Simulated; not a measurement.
**Simulated STM of 1T-MnBr2, 2 layers, AB**

What would an STM show on 1T-MnBr2, 2 layers, AB at several biases?

Calculated with an electronic-structure code; plane-wave DFT, r2SCAN-D4, built-in PAW, in the first sound run; inputs show where later runs differ.

## Step 1: The starting structure

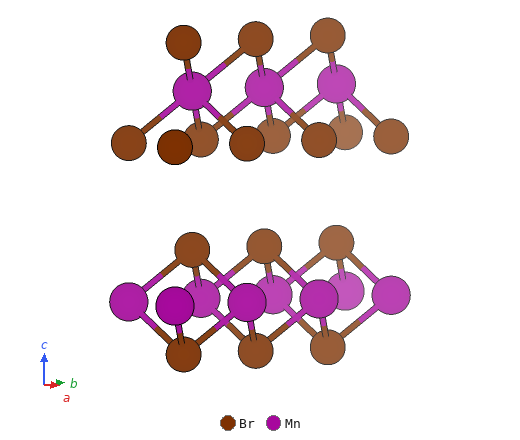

The starting structure, seen from the side, with the c axis up (bromine brown, manganese purple). 1×3×1 cells are drawn. Bonds to atoms that aren't drawn are left out. Some periodic images of atoms are drawn too.

The cell holds 6 atoms: 4 Br and 2 Mn. Cell: a = 3.534 Å, b = 3.534 Å, c = 49.553 Å, α = 90.0°, β = 90.0°, γ = 120.0°. Vacuum lies along c.

## Step 2: Relaxing the slab

The starting cell is a guess, so the in-plane lattice and the atoms are relaxed first, with the slab cut off from its images along the normal.

input.yaml reads:

```yaml
crystal:
  lattice:
    - [3.534353, 0.0, 0.0]
    - [-1.7671765, 3.0608394839, 0.0]
    - [0.0, 0.0, 49.5534374226]
  atoms:
    - { symbol: Br, position: [0.6666666667, 0.3333333333, 0.4066317303] }
    - { symbol: Mn, position: [0.0, 0.0, 0.4371716773], spin: 4.0 }
    - { symbol: Br, position: [0.3333333333, 0.6666666667, 0.4677116244] }
    - { symbol: Br, position: [0.0, 0.0, 0.5322883756] }
    - { symbol: Mn, position: [0.3333333333, 0.6666666667, 0.5628283227], spin: 4.0 }
    - { symbol: Br, position: [0.6666666667, 0.3333333333, 0.5933682697] }
  periodic: [true, true, false]
magnetization:
  spin_polarized: true
kpoints:
  mp_grid: { grid: [9, 9, 1] }
hamiltonian:
  xc: r2scan
  dispersion: d4
scf:
  occupations: { method: fermi_dirac, width: 0.05 }
  convergence: { dr2_threshold: 1.0e-09 }
relax:
  f_tol: 0.015
  max_steps: 90
  cell: {}
output:
  write_potential: true
  write_density: true
  volumetric_format: npy
```

The run is started by

```
dft run input.yaml --threads 4 --pin off --max-ram 12288MiB --backend cpu --events-out ev --progress --plain --runs-dir out
```

Numbers of over 12 decimals in the logs are rounded to 6 here.

What it wrote:

```text
Warning: relax.cell: scf.convergence.dr2_threshold = 1e-9 eV is looser than the 1.61858195762e-10 eV advised for a relaxation that steers and ends on the stress (1e-10 eV for each atom of the cell: 6, times the square of relax.cell.stress_2d_tol = 0.05 N/m over 19.3 Å (the atoms' height at the walk's start and 5 Å past either face), 2.597e-2 GPa, over a crystal's default 0.05). What an SCF threshold leaves in a stress goes as its square root, and in the free energy as the threshold itself, and one threshold admits the most on a small cell: [figures from the program's tests cut] Set scf.convergence.dr2_threshold to 1.61858195762e-10 eV or tighter. [rest of the remark cut]
Engine: dft, aarch64-unknown-linux-gnu
Pseudopotentials: kind: paw
Pseudopotential: Br, paw, valence charge 7, recommended cutoff 500 eV (meta_gga), Br.paw
Pseudopotential: Mn, paw, valence charge 15, recommended cutoff 500 eV (meta_gga), Mn.paw
Functional definition: r2SCAN
  parameter k0 = 0.174
  parameter k1 = 0.065
  parameter a1 = 4.9479
  exchange = r2scan_x(k0 = k0, k1 = k1, a1 = a1)
  correlation = r2scan_c
Crystal: 6 atoms, lattice volume = 536.073 Å³
Basis set: ecut = 500 eV, 13669 PW (Γ), exchange–correlation on 108×108×1500 points (64 copies of the dense FFT grid, shifted against one another)
Bands: 40, of which v1, the nominal top of the filled ones, is band 29 counted from 1 (28 counted from 0)
Symmetry: 12 space group operations
Space group: P-3m1 (ITA 164), of the structure as read, at distance tolerance 8.1e-5 Å
Magnetic group: BNS 164.85 (UNI 1315), of the structure as read, at distance tolerance 8.1e-5 Å
k-points: 12 of 81
Non-local potential: Br, projectors of the file, l = 0: 2, l = 1: 2, l = 2: 2
Non-local potential: Mn, projectors of the file, l = 0: 3, l = 1: 2, l = 2: 3, l = 3: 1
PAW form: soft (Blöchl's): semilocal exchange-correlation on the pseudo side does not see the compensation charge
PAW frozen core: Br, regenerated for the run's functional (the file was generated under x = pbe(κ = 0.804, μ = 0.219515), c = pbe(β = 0.066725))
PAW frozen core: Mn, regenerated for the run's functional (the file was generated under x = pbe(κ = 0.804, μ = 0.219515), c = pbe(β = 0.066725))
PAW one-centre angular grid: Br, 302 points (default); XC on 160 Gauss nodes
PAW one-centre angular grid: Mn, 590 points (default); XC on 160 Gauss nodes
Initial density: superposition of atomic densities (neutral atoms: chi_scale 0, normalization atom)
Starting moments: Σ|m| = 8 μB on 2 of 6 sites
Initial wavefunctions: pseudopotential atomic-orbital guess
Functional: x = r2scan, c = r2scan; τ floored in thin density (d = 2e-4 eV/Å³)
iter 1 solved again at ethr=1.96e-3 eV; its pass at ethr=3.10e-3 eV (dr2=1.14e0 eV) is discarded
SCF iter   1: F=—  HF=-18984.482540 eV  |F-HF|=—  |Δ(HF+E_count)|=         —  Δρ=2.71e-2 (↑2.71e-2 ↓1.56e-2)  dr2=1.13e0  dr2_τ=3.16e-2  dr2_m=2.05e0  M=10.000 μB ∫|m|=10.002 μB  β_m=1.00  ethr=1.96e-3  ⟨swp⟩=3.8  Hψ=8990  notcnv=0
Mixer restart at iter 1: flushing history
preconditioner: auto → Resta (q_TF=auto, 1.883 Å⁻¹)  ε∞=2.0  [insulator: Δε(μ)=0.628 eV  Ē_g=10.471 eV  σ=0.050 eV  W_gap=1.00  n_scr=28 (ndim 8)  ℏωp=10.4 eV  f_vac=0.735  D(μ)=0.01/eV (n_scr^D=0)  ε∞_Penn≈2.0  vacuum switching on, ρ_ref=8.0e-3 e/Å³]
spin=Collinear: Resta preconditioning applied to the charge; magnetization (m = ρ↑ − ρ↓) channel mixes plain (no charge-response kernel on spin).
SCF iter   2: F=—  HF=-18984.619108 eV  |F-HF|=—  |Δ(HF+E_count)|=   1.37e-1  Δρ=5.26e-3 (↑4.59e-3 ↓5.26e-3)  dr2=4.17e-1  dr2_τ=8.98e-3  dr2_m=4.19e-3  M=10.000 μB ∫|m|=10.002 μB  β_m=1.00  ethr=1.94e-3  ⟨swp⟩=2.9  Hψ=2331  notcnv=0  defer=84  κ⁻¹=1.0e0(r=1)
SCF iter   3: F=—  HF=-18985.603206 eV  |F-HF|=—  |Δ(HF+E_count)|=   9.84e-1  Δρ=3.24e-3 (↑3.22e-3 ↓3.24e-3)  dr2=1.85e-1  dr2_τ=1.73e-3  dr2_m=3.86e-5  M=10.000 μB ∫|m|=10.003 μB  β_m=1.00  ethr=7.19e-4  ⟨swp⟩=2.9  Hψ=1534  notcnv=0  defer=87  κ⁻¹=2.3e-2(r=2)
SCF iter   4: F=—  HF=-18986.412859 eV  |F-HF|=—  |Δ(HF+E_count)|=         —  Δρ=1.17e-3 (↑1.17e-3 ↓8.00e-4)  dr2=8.64e-3  dr2_τ=4.31e-4  dr2_m=4.91e-4  M=10.000 μB ∫|m|=10.004 μB  β_m=1.00  ethr=3.19e-4  ⟨swp⟩=3.8  Hψ=2072  notcnv=0  defer=93  κ⁻¹=2.3e-2(r=2)
SCF iter   5: F=—  HF=-18986.410008 eV  |F-HF|=—  |Δ(HF+E_count)|=   2.85e-3  Δρ=6.25e-4 (↑6.25e-4 ↓5.76e-4)  dr2=4.35e-3  dr2_τ=8.99e-5  dr2_m=1.26e-4  M=10.000 μB ∫|m|=10.003 μB  β_m=1.00  ethr=1.49e-5  ⟨swp⟩=3.1  Hψ=2280  notcnv=0  defer=93  κ⁻¹=1.1e-3(r=3)
SCF iter   6: F=—  HF=-18986.424741 eV  |F-HF|=—  |Δ(HF+E_count)|=   1.47e-2  Δρ=3.07e-4 (↑3.07e-4 ↓3.06e-4)  dr2=1.16e-3  dr2_τ=1.98e-5  dr2_m=3.48e-6  M=10.000 μB ∫|m|=10.003 μB  β_m=1.00  ethr=7.50e-6  ⟨swp⟩=2.3  Hψ=1729  notcnv=0  defer=93  κ⁻¹=4.0e-4(r=4)
SCF iter   7: F=—  HF=-18986.424766 eV  |F-HF|=—  |Δ(HF+E_count)|=   2.56e-5  Δρ=8.39e-5 (↑6.58e-5 ↓8.39e-5)  dr2=8.56e-5  dr2_τ=1.63e-6  dr2_m=3.04e-6  M=10.000 μB ∫|m|=10.003 μB  β_m=1.00  ethr=2.00e-6  ⟨swp⟩=3.2  Hψ=2036  notcnv=0  defer=93  κ⁻¹=5.7e-5(r=5)
SCF iter   8: F=—  HF=-18986.425043 eV  |F-HF|=—  |Δ(HF+E_count)|=   2.76e-4  Δρ=4.57e-5 (↑4.57e-5 ↓3.48e-5)  dr2=1.50e-5  dr2_τ=2.29e-7  dr2_m=4.71e-7  M=10.000 μB ∫|m|=10.003 μB  β_m=1.00  ethr=1.48e-7  ⟨swp⟩=2.3  Hψ=1685  notcnv=0  defer=93  κ⁻¹=2.9e-6(r=6)
SCF iter   9: F=—  HF=-18986.425224 eV  |F-HF|=—  |Δ(HF+E_count)|=   1.81e-4  Δρ=2.28e-5 (↑2.28e-5 ↓2.28e-5)  dr2=5.75e-6  dr2_τ=1.14e-7  dr2_m=2.28e-8  M=10.000 μB ∫|m|=10.003 μB  β_m=1.00  ethr=2.59e-8  ⟨swp⟩=2.0  Hψ=1650  notcnv=0  defer=93  κ⁻¹=5.1e-7(r=7)
SCF iter  10: F=—  HF=-18986.425281 eV  |F-HF|=—  |Δ(HF+E_count)|=   5.71e-5  Δρ=4.29e-6 (↑4.29e-6 ↓3.51e-6)  dr2=2.20e-7  dr2_τ=6.09e-9  dr2_m=2.70e-8  M=10.000 μB ∫|m|=10.003 μB  β_m=1.00  ethr=9.92e-9  ⟨swp⟩=2.5  Hψ=1805  notcnv=0  defer=93  κ⁻¹=8.2e-8(r=8)
SCF iter  11: F=—  HF=-18986.425282 eV  |F-HF|=—  |Δ(HF+E_count)|=   4.24e-7  Δρ=1.93e-6 (↑1.65e-6 ↓1.93e-6)  dr2=7.26e-8  dr2_τ=1.51e-9  dr2_m=3.98e-10  M=10.000 μB ∫|m|=10.003 μB  β_m=1.00  ethr=3.79e-10  ⟨swp⟩=3.0  Hψ=1946  notcnv=0  defer=93  κ⁻¹=4.5e-7(r=8)
SCF iter  12: F=—  HF=-18986.425282 eV  |F-HF|=—  |Δ(HF+E_count)|=   1.66e-7  Δρ=1.06e-6 (↑9.91e-7 ↓1.06e-6)  dr2=2.01e-8  dr2_τ=3.40e-10  dr2_m=3.26e-10  M=10.000 μB ∫|m|=10.003 μB  β_m=1.00  ethr=1.25e-10  ⟨swp⟩=2.8  Hψ=1910  notcnv=0  defer=93  κ⁻¹=1.4e-6(r=8)
[...]
SCF iter   6: F=—  HF=-18987.324342 eV  |F-HF|=—  |Δ(HF+E_count)|=   2.08e-5  Δρ=4.48e-6 (↑4.48e-6 ↓4.14e-6)  dr2=3.02e-7  dr2_τ=1.80e-8  dr2_m=7.92e-9  M=10.000 μB ∫|m|=10.005 μB  β_m=1.00  ethr=2.36e-9  ⟨swp⟩=2.5  Hψ=1720  notcnv=0  κ⁻¹=2.8e-4(r=5)
SCF iter   7: F=—  HF=-18987.324346 eV  |F-HF|=—  |Δ(HF+E_count)|=   4.00e-6  Δρ=1.50e-6 (↑1.38e-6 ↓1.50e-6)  dr2=4.97e-8  dr2_τ=1.41e-9  dr2_m=6.16e-10  M=10.000 μB ∫|m|=10.005 μB  β_m=1.00  ethr=5.21e-10  ⟨swp⟩=3.0  Hψ=1955  notcnv=0  κ⁻¹=1.3e-4(r=6)
SCF iter   8: F=—  HF=-18987.324346 eV  |F-HF|=—  |Δ(HF+E_count)|=   2.73e-7  Δρ=7.61e-7 (↑7.61e-7 ↓5.95e-7)  dr2=6.37e-9  dr2_τ=3.59e-10  dr2_m=9.87e-11  M=10.000 μB ∫|m|=10.005 μB  β_m=1.00  ethr=8.58e-11  ⟨swp⟩=2.6  Hψ=1815  notcnv=0  κ⁻¹=9.0e-5(r=7)
SCF iter   9: F=—  HF=-18987.324346 eV  |F-HF|=—  |Δ(HF+E_count)|=   3.39e-8  Δρ=4.17e-7 (↑4.17e-7 ↓2.19e-7)  dr2=1.10e-9  dr2_τ=2.54e-11  dr2_m=2.00e-10  M=10.000 μB ∫|m|=10.005 μB  β_m=1.00  ethr=1.10e-11  ⟨swp⟩=2.5  Hψ=1978  notcnv=0  κ⁻¹=1.4e-5(r=8)
SCF iter  10: F=—  HF=-18987.324346 eV  |F-HF|=—  |Δ(HF+E_count)|=  9.93e-10  Δρ=1.91e-7 (↑1.91e-7 ↓1.65e-7)  dr2=2.58e-10  dr2_τ=2.50e-11  dr2_m=7.92e-12  M=10.000 μB ∫|m|=10.005 μB  β_m=1.00  ethr=1.89e-12  ⟨swp⟩=2.9  Hψ=1914  notcnv=0  κ⁻¹=3.1e-6(r=8)
iter 11 met the thresholds in force, and the SCF goes on: an eigenvalue changes by 2.98 meV, over its tolerance of 1.01 meV (output.eigenvalues, Limitations)
SCF iter  11: F=-18987.324346 eV  HF=-18987.324346 eV  |F-HF|=3.49e-10  |Δ(HF+E_count)|=   3.20e-9  Δρ=4.40e-8 (↑3.06e-8 ↓4.40e-8)  dr2=2.40e-11  dr2_τ=1.27e-12  dr2_m=1.16e-12  M=10.000 μB ∫|m|=10.005 μB  β_m=1.00  ethr=1.00e-12  ⟨swp⟩=11.2  Hψ=6996  notcnv=0  κ⁻¹=1.9e-6(r=8)
SCF iter  12: F=-18987.324346 eV  HF=-18987.324346 eV  |F-HF|=1.09e-10  |Δ(HF+E_count)|=  4.80e-10  Δρ=2.05e-8 (↑2.05e-8 ↓1.83e-8)  dr2=6.47e-12  dr2_τ=1.78e-13  dr2_m=1.48e-13  M=10.000 μB ∫|m|=10.005 μB  ethr=1.00e-12  ⟨swp⟩=7.9  Hψ=5079  notcnv=0
SCF 6 converged in 12 iterations: F = -18987.324346 eV  dr2 = 6.47e-12
relax step   6: F+E_penalty+E_count = -18987.32434588 eV  Δ(F+E_penalty+E_count) = -1.009e-2 eV  max|allowed force component| = 1.177e-3 eV/Å  Δτ_max = 0.0000 Å  P = +0.038 N/m  Ω = 635.404 Å³  fix = [c, alpha, beta]  reactions: c +0.000 N/m  stress off target by 3.81e-2 N/m on what of the cell is left free  SCF on the basis re-selected at this cell (its energy is not comparable with the rows above)  (12 SCF iters)
basis re-selected at this cell: Δ(F+E_penalty+E_count) = -1.009e-2 eV, ΔP = +0.015 N/m vs the last step (what re-selecting the basis moved, of the pressure what is left beyond the Pulay correction that the steps carried, after the strain that the cell walked since its last selection, with what the two solves' SCF thresholds leave and, on support functions, any second-order correction that the steps lacked; it is no measure of the basis error at this ecutwfc). The dense FFT grid was sized anew with the basis: this SCF ran on 30×30×375 points, the steps before it on 27×27×375, so part of this shift can come from that change (see relax.cell in the input reference). [rest of the remark cut]
WARN: The output density's exchange-correlation potential varies sharply where the density is thin. Do not read a vacuum level from v_tot or v_xc, or from such a field of the output density. On a cell that repeats whose density bears no net charge and no dipole along the vacuum's axis use v_es (v_loc + v_h of the components); under efield.dipole_correction with no amplitude use v_es + v_field, which holds any externa [...]
an SCF from antiferromagnetic starting moments (0.00, -4.57, 0.00, 0.00, 4.57, 0.00 Bohr magnetons, atom by atom) was not made, so that it is not known whether that order lies lower: the deck asks for what bars it, or types moments that do (magnetization.spin_polarized, in the input reference, names some of the keys), or the run goes by scf.lower_state_search: light, the default, which as a rule tries one only behind [...]
SCF converged after 12 iterations
Stability not checked: this state was not tested for a lower state beside it, because the mixer in use, unlike msr1, does not test its closes by its own steps (another_mixer; see scf.mixing.algorithm and scf.lower_state_search)
an eigenvalue changed by more than its tolerance at an iteration that met the thresholds in force, so the SCF went on 1 time: the last check found none over its tolerance
Magnetization: 10.0000 μB (34.0000 up, 24.0000 down)
Absolute magnetization: 10.0033 μB (∫|ρ↑−ρ↓|, with the PAW one-centre terms)
Spin contamination: 0.0172 ħ² per cell (⟨S²⟩ above its minimum at these occupations)
Per-site moments (μB) at R_I (Å): [(0.089524, 1.108937), (4.515399, 1.108255), (0.090076, 1.108255), (0.090076, 1.108255), (4.515399, 1.108255), (0.089524, 1.108937)]
Free energy (F): -18987.324346 eV
Harris-Foulkes:  -18987.324346 eV  (|F-HF|=1.09e-10)
Internal energy: -18987.324346 eV  (E = F + TS)
E sigma→0 (E₀):  -18987.324346 eV
Fermi energy:    -5.193914 eV
--- Per-component energies (eV) ---
  E_band       = -1494.068684
  E_kinetic    = 1132.292010
  E_local      = -208962.671459  (includes V_loc(G=0)·N_el)
  E_nonlocal   = 794.524314
  E_hartree    = 103484.933450
  E_xc         = -1215.594139
  E_vxc        = -770.281663  (∫ρ·V_xc dr)
  E_paw        = -11721.075256  (= ΣΔE_a)
  E_vpaw       = -702.220151  (= ΣTr[D̂ρ^β])
  E_aug_tail   = -0.000009  (compensation charges beyond the density's cutoff)
  E_vtau       = 44.421666  (kinetic-family band-sum trace: ∫τ·v_τ [+ j·A + Jᵃ·Aᵃ] dr)
  E_ewald      = 97501.975498
  E_disp       = -0.509892  (pairwise vdW)
  E_core_change = -1.198861  (= ΣΔE_core)
  E_smearing   = -0.000000  (= −TS)
  E_closure    = -0.000000  (closes the sum)
  Σ components = -18987.324346   (vs F -18987.324346, Δ=0.00e0)
--- Forces (eV/Å), atoms counted from 1 ---
  atom   1  Br     0.00000000    -0.00000000    -0.00101140
  atom   2  Mn    -0.00000000    -0.00000000    -0.00007183
  atom   3  Br     0.00000000     0.00000000     0.00117749
  atom   4  Br    -0.00000000    -0.00000000    -0.00117749
  atom   5  Mn     0.00000000     0.00000000     0.00007183
  atom   6  Br     0.00000000     0.00000000     0.00101140
  max |Σ_I F_I| component: 9.25e-18 eV/Å
--- 2D stress c σ (N/m, compression-positive) ---
        0.038107       0.000000      -0.000000
       -0.000000       0.038107      -0.000000
       -0.000000      -0.000000       0.000000
  P = ½ c Tr σ = 0.0381 N/m
--- Band table (eV; the first three rows and the last of 24) ---
  k-point 0 ↑: bands = [... 25 lower, -7.9999, -7.8857, -7.8857, -7.8378, -7.8378, -6.5183, -6.5183, -6.4821, ... 7 higher]
  k-point 1 ↑: bands = [... 25 lower, -8.1083, -7.9987, -7.9102, -7.8584, -7.8283, -6.8271, -6.7883, -6.5774, ... 7 higher]
  k-point 2 ↑: bands = [... 25 lower, -8.3067, -8.2153, -8.0567, -8.0383, -8.0022, -7.2663, -6.9946, -6.6649, ... 7 higher]
  k-point 11 ↓: bands = [... 25 lower, -3.2109, -3.0456, -3.0363, -3.0363, -3.0336, -2.5454, -2.4661, -2.4661, ... 7 higher]
  ° read free of the cell's end (the report's vacuum.weakly_bound_levels)
--- Relaxed structure (5 steps of the walk, 5 accepted, 1 SCFs on fresh bases) ---
  F+E_penalty+E_count = -18987.32434588 eV   max|allowed force component| = 1.177e-3 eV/Å   (the final SCF, on the basis selected at the relaxed cell)
  cell:  # Å, volume = 635.4037 Å³
    - [3.847890, 0.0, 0]
    - [-1.923945, 3.332370, 0]
    - [0, 0, 49.5534374226]
  atoms:
    - { symbol: Br, position: [0.666667, 0.333333, 0.405511] }
    - { symbol: Mn, position: [0, 0, 0.436061] }
    - { symbol: Br, position: [0.333333, 0.666667, 0.466551] }
    - { symbol: Br, position: [0, 0, 0.533449] }
    - { symbol: Mn, position: [0.333333, 0.666667, 0.563939] }
    - { symbol: Br, position: [0.666667, 0.333333, 0.594489] }
```

It took 2.9 min on 4 threads of Arm Neoverse V2, shared host; peak memory 2.8 GiB; 11 min of CPU time.

Relaxation path:

```
step  energy less that of the first step (eV)  largest force component (eV/Å)  volume (Å³)
   1                                   0.0000                          1.1310       536.07
   2                                  -0.7677                          0.1226       588.57
   3                                  -0.8737                          0.2308       631.95
   4                                  -0.8883                          0.0430       636.10
   5                                  -0.8890                          0.0006       635.40
  6*                                  -0.8991                          0.0012       635.40
```

Relaxation steps marked * repeat the geometry before them on a plane-wave basis chosen anew for their cell, so energy and pressure can jump there.

Forces are held to the 12 operations that the run works with; a distortion that breaks them can't arise in this run.

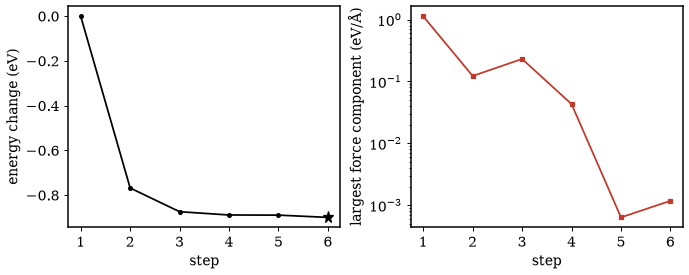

Energy and largest force along the relaxation. Stars mark steps on a basis chosen anew.

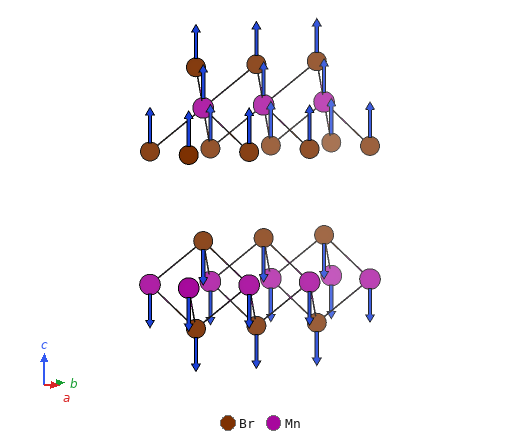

Displacements in the relaxation, exaggerated, measured against the changing cell; the longest in the cell stands for 0.06 Å. Bonds to atoms that aren't drawn are left out. 1×3×1 cells are drawn. Some periodic images of atoms are drawn too.

```
cell as run  before  after  change
      a (Å)   3.534  3.848  +8.9 %
      b (Å)   3.534  3.848  +8.9 %
```

The atoms that moved most (Å, along periodic axes as changes of fractional coordinates times the final cell, across vacuum about the mean position):

```
atom     dx     dy      dz  length
 Br3  0.000  0.000  -0.058   0.058
 Br4  0.000  0.000   0.058   0.058
 Br1  0.000  0.000  -0.056   0.056
 Br6  0.000  0.000   0.056   0.056
 Mn5  0.000  0.000   0.055   0.055
 Mn2  0.000  0.000  -0.055   0.055
```

The relaxed structure:

```xyz
6
Lattice="3.8479 0.0000 0.0000 -1.9239 3.3324 0.0000 0.0000 0.0000 49.5534" Properties=species:S:1:pos:R:3
Br    1.9239    1.1108   20.0945
Mn    0.0000    0.0000   21.6083
Br    0.0000    2.2216   23.1192
Br    0.0000    0.0000   26.4342
Mn    0.0000    2.2216   27.9451
Br    1.9239    1.1108   29.4590
```

This step gave:

* total moment: 10.000 μB
* site moments: 0.08952, 4.515, 0.09008, 0.09008, 4.515, 0.08952 μB
* gap on the k-mesh: 2.579 eV

Site moment by atom:

```
atom  site moment (μB)
 Br1              0.09
 Mn2              4.52
 Br3              0.09
 Br4              0.09
 Mn5              4.52
 Br6              0.09
```

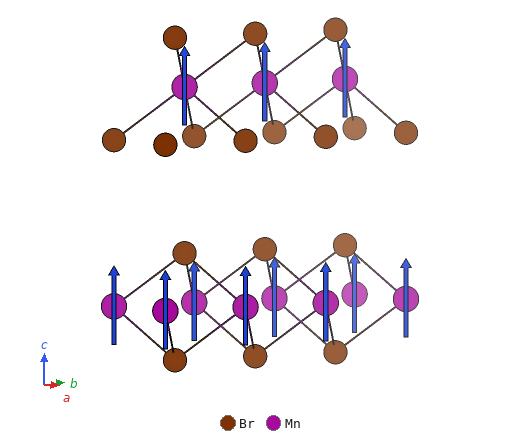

Site moment as arrows, the longest 4.52 μB. Up and down stand for the sign. Arrows give size and sign along the axis of quantisation, drawn up and down the page. Bonds to atoms that aren't drawn are left out. 1×3×1 cells are drawn. Some periodic images of atoms are drawn too.

The lattice constant a goes from 3.534 to 3.848 Å.

(Part 1 of 3 ends here.)

[Logs are printed without paths, hosts, clocks, repeated set-up lines and the standing remarks that a program may print on its own settings, such as how far it seeks lower states.]

[Hosts, paths, dates, database ids (printed as entryN), source tags and the programs' standing remarks are cut or masked in the printed files.]
